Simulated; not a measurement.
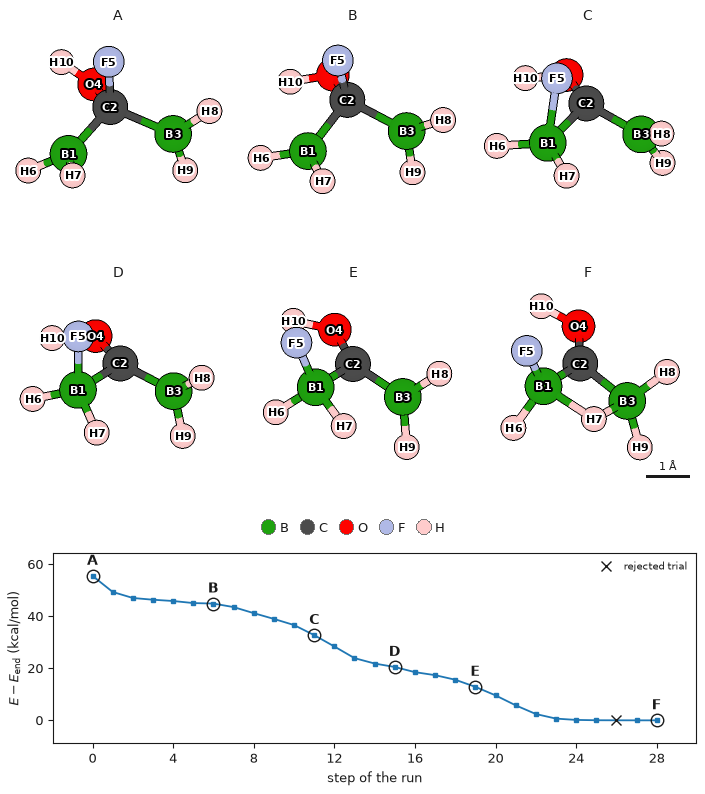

Frames of a relaxation of CH5B2FO (coarse preliminary run), marked on the history of the run. A ball-and-stick model, seen at a tilt.

The start comes from a force field.

Method: RKS PBE-D4/def2-SVP. (force threshold 0.03 eV/Å; at most 200 steps)

Q: Describe the path.

A: The largest move after the best rigid fit is that of F5, 1.61 Å. By element the largest moves are F 1.61 Å, H 1.33 Å, B 0.61 Å, C 0.58 Å, O 0.55 Å. Near-neighbour distances that change, for instance: B3–H7 3.002 → 1.346 Å, C2–F5 1.377 → 2.564 Å, B1–F5 2.380 → 1.373 Å, B1–B3 2.530 → 2.056 Å. New bonds form: B1–F5 (2.38 → 1.37 Å), B3–H7 (3.00 → 1.35 Å). Bonds break: C2–F5 (1.38 → 2.56 Å). Among the angles between lasting bonds that change: C2–B1–H7 120.9° → 88.6°, B1–C2–O4 111.0° → 141.1°, B1–C2–B3 108.3° → 83.3°. The energy falls by 55.5 kcal/mol in 27 accepted moves (28 points after the start). The largest force component goes from 2.3 to 0.02 eV/Å. The line search rejected the trial step at point 26 of the run, counted from 0. From step 0 to 6: H10 moves most (0.55 Å), energy −10.6 kcal/mol. From step 6 to 11: H8 moves most (0.56 Å), energy −12.1 kcal/mol. From step 11 to 15: F5 moves most (0.49 Å), energy −12.2 kcal/mol. From step 15 to 19: H9 moves most (0.48 Å), energy −7.64 kcal/mol. From step 19 to 28: H atoms move most (0.51 Å), energy −12.9 kcal/mol.

```json
{"step": "0", "E − E(0), kcal/mol": "0.00", "largest force component, eV/Å": "2.3419", "note": ""}
{"step": "1", "E − E(0), kcal/mol": "-6.18", "largest force component, eV/Å": "1.1785", "note": ""}
{"step": "2", "E − E(0), kcal/mol": "-8.50", "largest force component, eV/Å": "0.7623", "note": ""}
{"step": "3", "E − E(0), kcal/mol": "-9.17", "largest force component, eV/Å": "0.6196", "note": ""}
{"step": "4", "E − E(0), kcal/mol": "-9.66", "largest force component, eV/Å": "0.7020", "note": ""}
{"step": "5", "E − E(0), kcal/mol": "-10.45", "largest force component, eV/Å": "0.7331", "note": ""}
{"step": "6", "E − E(0), kcal/mol": "-10.65", "largest force component, eV/Å": "1.6225", "note": ""}
{"step": "7", "E − E(0), kcal/mol": "-12.00", "largest force component, eV/Å": "1.0998", "note": ""}
{"step": "8", "E − E(0), kcal/mol": "-14.32", "largest force component, eV/Å": "0.9684", "note": ""}
{"step": "9", "E − E(0), kcal/mol": "-16.54", "largest force component, eV/Å": "0.6517", "note": ""}
{"step": "10", "E − E(0), kcal/mol": "-18.90", "largest force component, eV/Å": "0.7418", "note": ""}
{"step": "11", "E − E(0), kcal/mol": "-22.78", "largest force component, eV/Å": "1.1202", "note": ""}
{"step": "12", "E − E(0), kcal/mol": "-27.13", "largest force component, eV/Å": "1.4261", "note": ""}
{"step": "13", "E − E(0), kcal/mol": "-31.61", "largest force component, eV/Å": "0.8062", "note": ""}
{"step": "14", "E − E(0), kcal/mol": "-33.69", "largest force component, eV/Å": "0.6932", "note": ""}
{"step": "15", "E − E(0), kcal/mol": "-35.01", "largest force component, eV/Å": "1.3555", "note": ""}
{"step": "16", "E − E(0), kcal/mol": "-37.00", "largest force component, eV/Å": "0.7566", "note": ""}
{"step": "17", "E − E(0), kcal/mol": "-38.15", "largest force component, eV/Å": "0.4543", "note": ""}
{"step": "18", "E − E(0), kcal/mol": "-39.91", "largest force component, eV/Å": "0.3184", "note": ""}
{"step": "19", "E − E(0), kcal/mol": "-42.65", "largest force component, eV/Å": "0.7212", "note": ""}
{"step": "20", "E − E(0), kcal/mol": "-45.92", "largest force component, eV/Å": "0.7831", "note": ""}
{"step": "21", "E − E(0), kcal/mol": "-49.75", "largest force component, eV/Å": "1.4254", "note": ""}
{"step": "22", "E − E(0), kcal/mol": "-53.08", "largest force component, eV/Å": "1.2060", "note": ""}
{"step": "23", "E − E(0), kcal/mol": "-54.85", "largest force component, eV/Å": "0.7203", "note": ""}
{"step": "24", "E − E(0), kcal/mol": "-55.35", "largest force component, eV/Å": "0.1983", "note": ""}
{"step": "25", "E − E(0), kcal/mol": "-55.48", "largest force component, eV/Å": "0.1139", "note": ""}
{"step": "26", "E − E(0), kcal/mol": "-55.28", "largest force component, eV/Å": "0.5105", "note": "rejected"}
{"step": "27", "E − E(0), kcal/mol": "-55.51", "largest force component, eV/Å": "0.0365", "note": ""}
{"step": "28", "E − E(0), kcal/mol": "-55.52", "largest force component, eV/Å": "0.0204", "note": ""}
```

The run behind this (10 atoms in its input) took 42 s of wall time on 2 threads of Arm Neoverse V2. Launch command: `dft run in.yaml --threads 2 --pin off --events-out ev --progress --plain --max-ram 4352MiB`. The host was shared with other jobs. The program was a development build.
